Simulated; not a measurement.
Single-point calculation of HfRu

The run: single-point calculation of HfRu (Pm-3m, 2 atoms in the cell). Method and program: DFT, PBEsol, plane waves, PAW, no spin polarisation.

The structure was built on a prototype by a generator; it need not be a known phase.

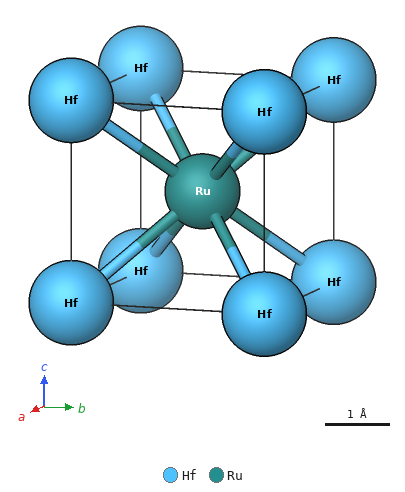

*The structure as given in the input (ball-and-stick view of the cell of the calculation, seen slightly off an axis). An atom can appear more than once, as a periodic image.*

Near neighbours in the periodic cell (some may lie outside the picture): Hf has 8 Ru at 2.79 Å; Ru has 8 Hf at 2.79 Å.

The input:
```yaml
crystal:
  lattice:
    - [3.2249994992, 0.0, 0.0]
    - [0.0, 3.2249994992, 0.0]
    - [0.0, 0.0, 3.2249994992]
  atoms:
    - { symbol: Hf, position: [0.0, 0.0, 0.0] }
    - { symbol: Ru, position: [0.5, 0.5, 0.5] }
basis:
  ecutwfc: 420
  ecutrho_ratio: 4
kpoints:
  mp_grid: { grid: [10, 10, 10] }
hamiltonian:
  xc: pbesol
scf:
  occupations: { method: gaussian, width: 0.05 }
  algorithm: density_mixing
output:
  forces: true
  stress: true
```

Run as:
```bash
dft run input.yaml --threads 4 --pin off --max-ram 9216MiB --backend cpu --events-out ev --progress --plain --runs-dir out
```

What the program printed:
```
Engine: dft, aarch64-unknown-linux-gnu
Pseudopotentials: kind: paw
Pseudopotential: Hf, paw, valence charge 26, recommended cutoff 420 eV (normal), Hf.paw
Pseudopotential: Ru, paw, valence charge 16, recommended cutoff 420 eV (normal), Ru.paw
Functional definition: PBEsol
  exchange = pbesol_x
  correlation = pbesol_c
Crystal: 2 atoms, lattice volume = 33.542 Å³
Basis set: ecut = 420 eV, 691 PW (Γ), exchange–correlation on 48×48×48 points (8 copies of the dense FFT grid, shifted against one another)
Bands: 26, of which v1, the nominal top of the filled ones, is band 21 counted from 1 (20 counted from 0)
Symmetry: 48 space group operations
Space group: Pm-3m (ITA 221), of the structure as read, at distance tolerance 3.2e-5 Å
k-points: 56 of 1000
Non-local potential: Hf, projectors of the file, l = 0: 3, l = 1: 2, l = 2: 2, l = 3: 3
Non-local potential: Ru, projectors of the file, l = 0: 3, l = 1: 2, l = 2: 2, l = 3: 1
PAW form: soft (Blöchl's): semilocal exchange-correlation on the pseudo side does not see the compensation charge
PAW frozen core: Hf, regenerated for the run's functional, and the local potential with it (the file was generated under x = pbe(κ = 0.804, μ = 0.2195149727645171), c = pbe(β = 0.06672455060314922))
PAW frozen core: Ru, regenerated for the run's functional, and the local potential with it (the file was generated under x = pbe(κ = 0.804, μ = 0.2195149727645171), c = pbe(β = 0.06672455060314922))
PAW one-centre angular grid: Hf, 590 points (default); XC on 64 Gauss nodes
PAW one-centre angular grid: Ru, 590 points (default); XC on 64 Gauss nodes
Initial density: superposition of atomic densities (neutral atoms: chi_scale 0, normalization atom), corrected by the library's trained network
Initial wavefunctions: pseudopotential atomic-orbital guess
Functional: x = pbesol(κ = 0.804, μ = 0.12345679012345678), c = pbesol(β = 0.046)
SCF iter   1: F=—  HF=-21416.066943 eV  |F-HF|=—  |Δ(HF+E_count)|=         —  Δρ=1.76e-2  dr2=1.82e-1  ethr=1.77e-3  ⟨swp⟩=5.5  Hψ=5841  notcnv=0
preconditioner: auto → Resta (q_TF=auto, 2.832 Å⁻¹)  ε∞=6.9  [insulator: Δε(μ)=0.183 eV  Ē_g=14.937 eV  σ=0.050 eV  W_gap=0.87  n_scr=18 (ndim 8)  ℏωp=36.3 eV  f_vac=0.000  D(μ)=0.28/eV (n_scr^D=0)  ε∞_Penn≈6.9]
SCF iter   2: F=—  HF=-21416.048739 eV  |F-HF|=—  |Δ(HF+E_count)|=   1.82e-2  Δρ=7.92e-3  dr2=4.24e-2  ethr=4.33e-4  ⟨swp⟩=2.0  Hψ=2029  notcnv=0  defer=31
SCF iter   3: F=—  HF=-21416.043445 eV  |F-HF|=—  |Δ(HF+E_count)|=   5.29e-3  Δρ=1.53e-3  dr2=4.55e-4  ethr=1.01e-4  ⟨swp⟩=2.0  Hψ=1776  notcnv=0  defer=49
SCF iter   4: F=—  HF=-21416.043449 eV  |F-HF|=—  |Δ(HF+E_count)|=   3.73e-6  Δρ=6.35e-4  dr2=2.47e-4  ethr=1.08e-6  ⟨swp⟩=2.1  Hψ=2596  notcnv=0  defer=49
SCF iter   5: F=—  HF=-21416.043256 eV  |F-HF|=—  |Δ(HF+E_count)|=   1.93e-4  Δρ=2.97e-4  dr2=3.31e-5  ethr=5.87e-7  ⟨swp⟩=2.0  Hψ=2481  notcnv=0  defer=49
SCF iter   6: F=—  HF=-21416.043238 eV  |F-HF|=—  |Δ(HF+E_count)|=   1.82e-5  Δρ=3.57e-5  dr2=3.14e-7  ethr=7.89e-8  ⟨swp⟩=2.0  Hψ=1608  notcnv=0  defer=49
SCF iter   7: F=-21416.043238 eV  HF=-21416.043238 eV  |F-HF|=6.80e-9  |Δ(HF+E_count)|=   1.22e-7  Δρ=7.00e-6  dr2=1.02e-8  ethr=2.38e-10  ⟨swp⟩=4.7  Hψ=5482  notcnv=0
SCF 1 converged in 7 iterations: F = -21416.043238 eV  dr2 = 1.02e-8
  greatest PAW one-centre occupation: 0.999 electrons in one spin orbital (limit 2), on the Ru atom at site 1 (counted from 0), in its partial waves of l = 0
SCF converged after 7 iterations
Free energy (F): -21416.043238 eV
Harris-Foulkes:  -21416.043238 eV  (|F-HF|=6.80e-9)
Internal energy: -21416.042029 eV  (E = F + TS)
E sigma→0 (E₀):  -21416.042634 eV
Entropy (-TS):   -0.001209 eV (-0.604 meV/atom)
Fermi energy:    22.809102 eV
--- Per-component energies (eV) ---
  E_band       = 48.936407
  E_kinetic    = 941.342699
  E_local      = -6065.948361  (includes V_loc(G=0)·N_el)
  E_nonlocal   = -892.310279
  E_hartree    = 2689.259559
  E_xc         = -488.468901
  E_vxc        = -506.233111  (∫ρ·V_xc dr)
  E_paw        = -10208.324842  (= ΣΔE_a)
  E_vpaw       = 1193.569695  (= ΣTr[D̂ρ^β])
  E_aug_tail   = -0.000188  (compensation charges beyond the density's cutoff)
  E_ewald      = -7393.096103
  E_core_change = 1.504388  (= ΣΔE_core)
  E_smearing   = -0.001209  (= −TS)
  E_closure    = -0.000000  (closes the sum)
  Σ components = -21416.043238   (vs F -21416.043238, Δ=0.00e0)
--- Forces (eV/Å), atoms counted from 1 ---
  atom   1  Hf     0.00000000     0.00000000     0.00000000
  atom   2  Ru     0.00000000    -0.00000000     0.00000000
  max |Σ_I F_I| component: 7.36e-29 eV/Å
--- Stress (GPa, compression-positive) ---
       -3.367113      -0.000000       0.000000
        0.000000      -3.367113       0.000000
        0.000000      -0.000000      -3.367113
  P = ⅓ Tr σ = -3.3671 GPa (-33.671 kbar)
```

Results in brief:

| quantity | value |
| --- | --- |
| outcome | converged |
| space group (tolerance 0.01 Å) | Pm-3m (221) |
| electrons treated | 42 |
| free energy | −21416.0432 eV |
| Fermi energy | 22.809 eV |
| pressure | −3.37 GPa |
| largest force (length of the vector) | under 0.001 eV/Å |
| hardware | 4 threads of Arm Neoverse V1, 24 GiB of memory available, shared host |
| wall time | 0.94 s (CPU time 2.9 s) |
| peak memory | 0.36 GiB |

Notes:

Settings chosen away from the usual ones: scf.algorithm = "density_mixing". Spin–orbit coupling is left out, which matters for Hf.
